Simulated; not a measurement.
```sh
dft run in.yaml --threads 2 --pin off --events-out ev --progress --plain --max-ram 4352MiB
```

```yaml
crystal:
  periodic: [false, false, false]
  atoms:
    - {symbol: C, position_ang: [-0.586742, 0.440681, -0.130445]}
    - {symbol: Mg, position_ang: [-0.464163, -1.522665, -0.567487]}
    - {symbol: C, position_ang: [1.136389, -1.281542, 0.949219]}
    - {symbol: O, position_ang: [1.864043, -0.861502, 1.725344]}
    - {symbol: H, position_ang: [-1.295952, 1.162570, -0.566874]}
    - {symbol: H, position_ang: [0.043452, 0.982025, 0.585728]}
    - {symbol: H, position_ang: [-0.814435, -3.080724, -1.315669]}
basis:
  gaussian: {orbitals: "def2-TZVPPD.json"}
total_charge: -1
hamiltonian: {xc: r2scan, dispersion: d4}
```

What structure does this define?

It has 7 atoms: 2 carbon, 3 hydrogen, 1 magnesium and 1 oxygen (C2H3MgO(-)). The point group is Cs. All atoms lie on one plane. Coordination, clear cases only: 1 C trigonal planar; 1 Mg T-shaped.

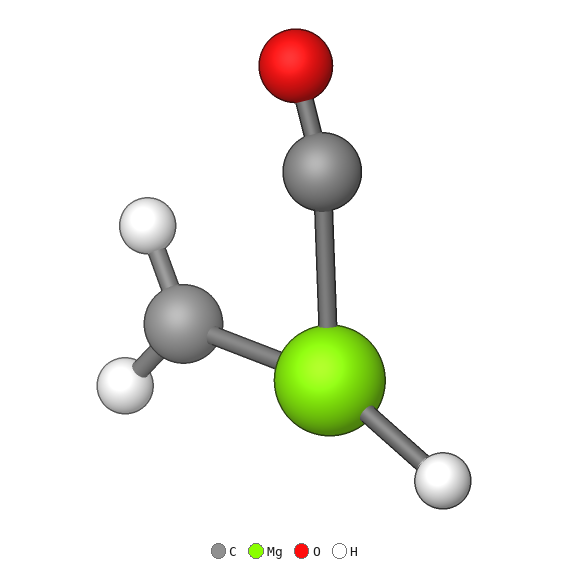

Timing: the r2SCAN-D4/def2-TZVPPD run behind this (7 atoms in its input) took 5.5 s of wall time on 2 threads of Arm Neoverse V2. The host was shared, so the time is rough. The program was a development build.
